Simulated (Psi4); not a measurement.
# wB97M-V/6-31G(d) (spherical functions) run of C3H6O2 (ethyl formate)

What is the energy change on altering one bond length of C3H6O2 (ethyl formate) at wB97M-V/6-31G* (spherical functions)? 

Program for the calculation: Psi4 1.11.

1 further run of the same task is left out (set aside as unsound or not needed).

## Step 1: Starting point

C3H6O2: 11 atoms, total charge 0, spin state singlet. SMILES: `CCOC=O`. The coordinates come from a PBE0-D4/def2-TZVP relaxation. This is one conformer, not always the lowest.

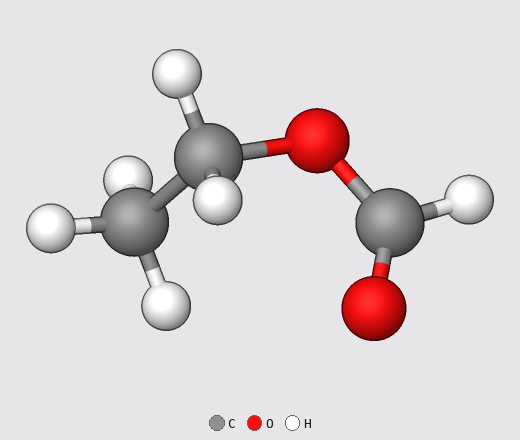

Viewed from a chosen angle; carbon grey, oxygen red, hydrogen white.

## Step 2: A single-point energy at wB97M-V/6-31G(d) (spherical functions)

c3h6o2.xyz reads:

```xyz
11
C3H6O2
C     -0.299500    -0.524900     1.232400
C      0.160800     0.664100     0.426200
O     -0.490700     0.711500    -0.855000
C      0.057300    -0.014800    -1.824100
O      1.038300    -0.694200    -1.733000
H      0.156600    -0.494600     2.224600
H     -0.004700    -1.457900     0.750600
H     -1.384300    -0.515300     1.354300
H      1.240500     0.642300     0.270000
H     -0.114700     1.603600     0.905800
H     -0.534200     0.107100    -2.743600
```

c3h6o2_ase.py reads:

```python
import numpy as np
from ase.calculators.psi4 import Psi4
from ase.io import read

atoms = read('c3h6o2.xyz')
calc = Psi4(atoms=atoms, method='wb97m-v', basis='6-31G*', memory='1600MB', num_threads=1, charge=0, multiplicity=1, label='psi4-calc')
calc.psi4.set_options({'puream': True, 'e_convergence': 1e-09, 'd_convergence': 1e-08, 'scf_type': 'pk', 'dft_radial_points': 99, 'dft_spherical_points': 590})
atoms.calc = calc

print(f'energy: {atoms.get_potential_energy():.6f} eV')
```

Launch:

```sh
$ python c3h6o2_ase.py
```

psi4-calc.dat:

```text
[...]
  Running in c1 symmetry.
[...]
  Nuclear repulsion =  181.403757946155991
[...]
  Multiplicity = 1
[...]
  Nalpha       = 20
  Nbeta        = 20
[...]
    Number of basis functions: 82
[...]
   @RKS iter   1:  -268.09532866268103   -6.17749e-01   7.69521e-03 ADIIS/DIIS
[...]
   @RKS iter  13:  -268.26953214570676   -1.53477e-12   3.31054e-09 DIIS
[...]
    Orbital Energies [Eh]
    ---------------------
    Doubly Occupied:
       1A    -19.396759     2A    -19.343576     3A    -10.481866
       4A    -10.409313     5A    -10.345472     6A     -1.238355
       7A     -1.150391     8A     -0.899289     9A     -0.788153
      10A     -0.688592    11A     -0.645525    12A     -0.590455
      13A     -0.569583    14A     -0.550630    15A     -0.509758
      16A     -0.487535    17A     -0.473375    18A     -0.440793
      19A     -0.401367    20A     -0.381207
[...]
  @RKS Final Energy:  -268.26953214570676
   => Energetics <=
    Nuclear Repulsion Energy =            181.4037579461559915
    One-Electron Energy =                -723.9949884368520543
    Two-Electron Energy =                 299.4573885547750933
    DFT Exchange-Correlation Energy =     -25.2937753816176318
    Empirical Dispersion Energy =           0.0000000000000000
    VV10 Nonlocal Energy =                  0.1580851718318551
    Total Energy =                       -268.2695321457067621
[...]
 Multipole Moments:
 ------------------------------------------------------------------------------------
     Multipole            Electronic (a.u.)      Nuclear  (a.u.)        Total (a.u.)
 ------------------------------------------------------------------------------------
 L = 1.  Multiply by 2.5417464519 to convert [e a0] to [Debye]
 Dipole X            :          0.7249164           -1.1411861           -0.4162697
 Dipole Y            :          0.6046069           -0.2333987            0.3712082
 Dipole Z            :         -5.1993273            5.6661711            0.4668438
 Magnitude           :                                                    0.7273370
[...]
```

On the terminal:

```text
energy: -7299.985798 eV
```

It took 4.4 min on 1 thread of Intel Xeon Platinum 8375C at 2.90GHz (Ice Lake), shared host; peak memory 1.2 GiB.

## Step 3: The distorted shape at the same level

job.py reads:

```python
import psi4

psi4.set_memory(1600000000)
psi4.set_num_threads(1)
psi4.core.set_output_file('c3h6o2.out', False)

geom = psi4.geometry("""
C
C 1 1.508494
O 2 1.438114 1 111.3381
C 3 1.728101 2 116.4059 1 -84.69993
O 4 1.196764 3 126.34291 2 -0.3895
H 1 1.092431 2 109.64217 3 -175.95495
H 1 1.090655 6 108.1857 2 120.98287
H 1 1.09167 7 108.9926 6 -117.49911
H 2 1.091158 3 108.74724 4 38.24195
H 2 1.090219 9 109.28325 3 -113.41309
H 4 1.100096 5 124.56029 3 179.69431
symmetry c1
no_reorient
no_com
""")

psi4.set_options({
    'basis': '6-31G*',
    'puream': True,
    'e_convergence': 1e-09,
    'd_convergence': 1e-08,
    'scf_type': 'pk',
    'dft_radial_points': 99,
    'dft_spherical_points': 590,
})

energy_value = psi4.energy("wb97m-v")
print('E =', round(energy_value, 9))
for k, v in sorted(psi4.core.scalar_variables().items()):
    print(f'{k:45s} {v:18.10f}')
```

Launch:

```sh
$ python job.py
```

c3h6o2.out:

```text
[...]
  Running in c1 symmetry.
[...]
  Nuclear repulsion =  169.882812051452618
[...]
  Multiplicity = 1
[...]
  Nalpha       = 20
  Nbeta        = 20
[...]
    Number of basis functions: 82
[...]
   @RKS iter   1:  -268.01164397182515   -1.06352e+00   8.07897e-03 ADIIS/DIIS
[...]
   @RKS iter  13:  -268.21228667445581   -1.07434e-11   9.06728e-09 DIIS
[...]
    Orbital Energies [Eh]
    ---------------------
    Doubly Occupied:
       1A    -19.406749     2A    -19.359460     3A    -10.520446
       4A    -10.388733     5A    -10.331603     6A     -1.224123
       7A     -1.099370     8A     -0.859990     9A     -0.755290
      10A     -0.702236    11A     -0.611352    12A     -0.589185
      13A     -0.552011    14A     -0.538151    15A     -0.515641
      16A     -0.488323    17A     -0.459577    18A     -0.442495
      19A     -0.376607    20A     -0.364531
[...]
  @RKS Final Energy:  -268.21228667445581
   => Energetics <=
    Nuclear Repulsion Energy =            169.8828120514526177
    One-Electron Energy =                -701.3294644794914348
    Two-Electron Energy =                 288.2345394133267860
    DFT Exchange-Correlation Energy =     -25.1593383990168640
    Empirical Dispersion Energy =           0.0000000000000000
    VV10 Nonlocal Energy =                  0.1591647392730815
    Total Energy =                       -268.2122866744557541
[...]
 Multipole Moments:
 ------------------------------------------------------------------------------------
     Multipole            Electronic (a.u.)      Nuclear  (a.u.)        Total (a.u.)
 ------------------------------------------------------------------------------------
 L = 1.  Multiply by 2.5417464519 to convert [e a0] to [Debye]
 Dipole X            :         -3.3343760            3.3931978            0.0588219
 Dipole Y            :         -3.8997867            3.7059503           -0.1938363
 Dipole Z            :          3.6566897           -3.6031740            0.0535157
 Magnitude           :                                                    0.2095148
[...]
```

The script printed:

```text
E = -268.212286674
CURRENT ENERGY                                   -268.2122866745
CURRENT REFERENCE ENERGY                         -268.2122866745
DD SOLVATION ENERGY                                 0.0000000000
DFT FUNCTIONAL TOTAL ENERGY                      -268.2122866745
DFT TOTAL ENERGY                                 -268.2122866745
DFT VV10 ENERGY                                     0.1591647393
DFT XC ENERGY                                     -25.1593383990
GRID ELECTRONS ALPHA                               20.0000002748
GRID ELECTRONS BETA                                20.0000002748
GRID ELECTRONS TOTAL                               40.0000005495
NUCLEAR REPULSION ENERGY                          169.8828120515
ONE-ELECTRON ENERGY                              -701.3294644795
PCM POLARIZATION ENERGY                             0.0000000000
PE ENERGY                                           0.0000000000
SCF ITERATION ENERGY                             -268.2122866745
SCF ITERATIONS                                     13.0000000000
SCF TOTAL ENERGY                                 -268.2122866745
TWO-ELECTRON ENERGY                               288.2345394133
XC GRID RADIAL POINTS                              99.0000000000
XC GRID SPHERICAL POINTS                          590.0000000000
XC GRID TOTAL POINTS                           602411.0000000000
```

It took 4.7 min on 1 thread of Intel Xeon Platinum 8375C at 2.90GHz (Ice Lake), shared host; peak memory 1.1 GiB.

## Step 4: Results

At wB97M-V/6-31G* (spherical functions):

| quantity | value |
| --- | --- |
| first shape: total energy | -268.26953 Eh |
| first shape: dipole moment | 1.85 D |
| first shape: HOMO energy | -10.37 eV |
| first shape: LUMO energy | 3.04 eV |
| first shape: HOMO–LUMO gap | 13.42 eV |
| distorted shape: total energy | -268.21229 Eh |
| distorted shape: dipole moment | 0.53 D |
| distorted shape: HOMO energy | -9.92 eV |
| distorted shape: LUMO energy | 1.58 eV |
| distorted shape: HOMO–LUMO gap | 11.50 eV |
| energy change with the O3–C4 bond stretched from 1.329 to 1.728 Å | 1.558 eV |

With the O3–C4 bond stretched from 1.329 to 1.728 Å the energy rises by 1.56 eV (36 kcal/mol). The first shape isn't relaxed at this level, so the change isn't measured from a minimum.
